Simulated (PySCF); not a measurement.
**NMR shielding calculation, with input and output: C₆H₁₃Si (charge −1)**

- system: C₆H₁₃Si, charge −1
- method: GIAO HF/pcSseg-1 NMR shielding, non-relativistic, IEF-PCM chloroform (PySCF 2.14.0)

The geometry comes from this level: GFN2-xTB. Figures and captions count atoms from 1; the log counts them from 0 in places.

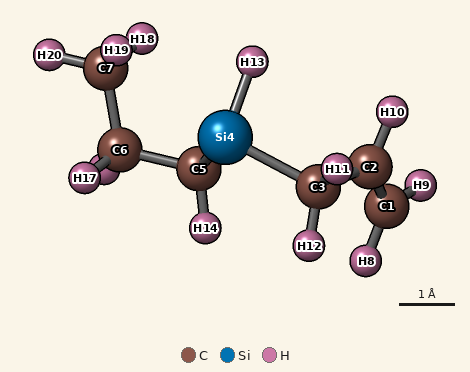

Figure 1. The structure (ball-and-stick view, seen at a tilt; atoms are numbered from 1 in the order of the input). Bond lengths as drawn: C–C 1.33 to 1.52 Å, C–H 1.08 to 1.10 Å, C–Si 1.91 to 1.95 Å and H–Si 1.49 Å.

Input file
```
{"job": {"xc": "HF", "basis": "pcSseg-1", "solvent": "chloroform", "grid": 3, "kind": "nmr", "pop": false}, "charge": -1, "multiplicity": 1}
C      2.901033    -0.639047     0.477066
C      2.423269     0.253116    -0.392860
C      1.734190     1.492536    -0.065162
Si    -0.195113     1.250002    -0.244300
C     -0.547977    -0.208932     0.943568
C     -2.038712    -0.360076     1.189745
C     -2.803623    -0.608063    -0.101666
H      2.886342    -0.453671     1.541543
H      3.298718    -1.597324     0.169653
H      2.454237     0.009420    -1.453061
H      1.995936     2.295145    -0.756682
H      1.953629     1.826013     0.949795
H     -0.236236     0.572675    -1.576278
H     -0.058939    -0.025194     1.907640
H     -0.154001    -1.167793     0.578221
H     -2.243376    -1.185643     1.890552
H     -2.416740     0.560406     1.646048
H     -2.414341    -1.490600    -0.607210
H     -2.674970     0.246517    -0.759360
H     -3.868476    -0.758807     0.088210
```

The first line tells a small driver script what to run in PySCF; the rest is the geometry in Å.

Hardware: 1 CPU thread, shared host.

Run as:
```bash
OMP_NUM_THREADS=1 python <driver script> task.json out
```

Log
```
final grid: 231392 points
cycle   1  E = -523.5698915709  dE =  1.075e+00  |g| = 4.354e-01  |ddm| = 3.795e+00
cycle   2  E = -523.6437706570  dE = -7.388e-02  |g| = 1.259e-01  |ddm| = 7.276e-01
cycle   3  E = -523.6507064542  dE = -6.936e-03  |g| = 4.806e-02  |ddm| = 2.768e-01
cycle   4  E = -523.6515819883  dE = -8.755e-04  |g| = 9.100e-03  |ddm| = 9.460e-02
cycle   5  E = -523.6516573565  dE = -7.537e-05  |g| = 3.585e-03  |ddm| = 3.594e-02
cycle   6  E = -523.6516701707  dE = -1.281e-05  |g| = 1.106e-03  |ddm| = 1.646e-02
cycle   7  E = -523.6516714365  dE = -1.266e-06  |g| = 3.143e-04  |ddm| = 5.280e-03
cycle   8  E = -523.6516715426  dE = -1.061e-07  |g| = 1.196e-04  |ddm| = 1.464e-03
cycle   9  E = -523.6516715553  dE = -1.269e-08  |g| = 4.977e-05  |ddm| = 4.273e-04
cycle  10  E = -523.6516715578  dE = -2.552e-09  |g| = 1.584e-05  |ddm| = 2.122e-04
cycle  11  E = -523.6516715581  dE = -2.767e-10  |g| = 4.382e-06  |ddm| = 7.824e-05
converged SCF energy = -523.6516715581

GIAO shielding tensors (ppm)
atom      isotropic    diamagn.    paramagn.     s11        s22        s33       span
  0 C       95.022     255.926    -160.904    -14.885    133.913    166.038    180.922
  1 C       34.756     257.355    -222.599   -106.780     46.218    164.830    271.609
  2 C      165.321     252.812     -87.492    154.288    158.390    183.284     28.995
  3 Si     437.704     877.960    -440.256    387.572    440.143    485.398     97.827
  4 C      178.250     252.201     -73.951    161.775    171.396    201.579     39.804
  5 C      168.933     243.402     -74.469    161.620    166.953    178.226     16.606
  6 C      177.020     246.768     -69.749    164.880    174.816    191.363     26.484
  7 H       27.951      33.359      -5.408     24.455     26.762     32.636      8.181
  8 H       27.988      31.494      -3.505     24.661     26.435     32.870      8.209
  9 H       25.773      32.833      -7.060     22.537     26.316     28.467      5.929
 10 H       31.116      33.075      -1.959     26.524     29.184     37.641     11.117
 11 H       31.008      34.145      -3.137     27.913     29.733     35.378      7.465
 12 H       29.565      34.222      -4.657     26.185     30.100     32.411      6.226
 13 H       32.721      35.472      -2.751     26.635     32.326     39.202     12.567
 14 H       31.431      35.432      -4.001     26.969     31.403     35.921      8.952
 15 H       30.566      30.882      -0.316     24.950     28.820     37.926     12.976
 16 H       30.768      31.210      -0.443     26.782     29.129     36.392      9.610
 17 H       31.723      31.372       0.351     27.443     30.098     37.627     10.184
 18 H       30.916      30.986      -0.070     25.055     32.252     35.440     10.385
 19 H       31.405      28.668       2.737     26.531     28.052     39.632     13.101
```

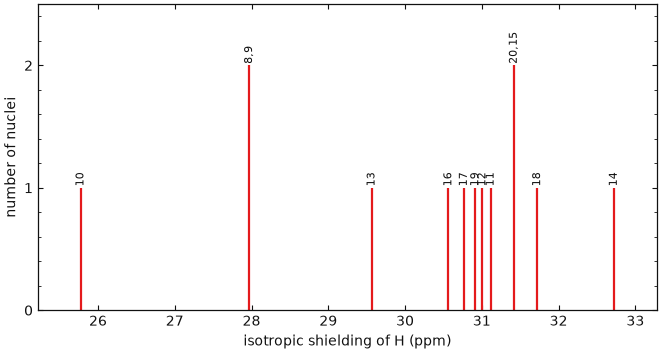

Figure 2. Isotropic shieldings of the hydrogen nuclei in this fixed geometry, labelled by atom number; shielding grows to the right, so chemical shift grows to the left. The least shielded is H10 (25.8 ppm), the most shielded H14 (32.7 ppm).

Summary

| quantity | value |
| --- | --- |
| outcome | converged |
| total energy | −523.651672 hartree |
| HOMO | −4.90 eV |
| LUMO | 5.34 eV |
| isotropic shielding, C | 34.8 to 178.2 ppm |
| isotropic shielding, Si | 437.7 ppm |
| isotropic shielding, H | 25.8 to 32.7 ppm |
| wall time | 14 s |
| peak memory | 0.9 GiB |

Hardware: one thread of Intel Xeon at 2.8 GHz. The machine was shared with other jobs.
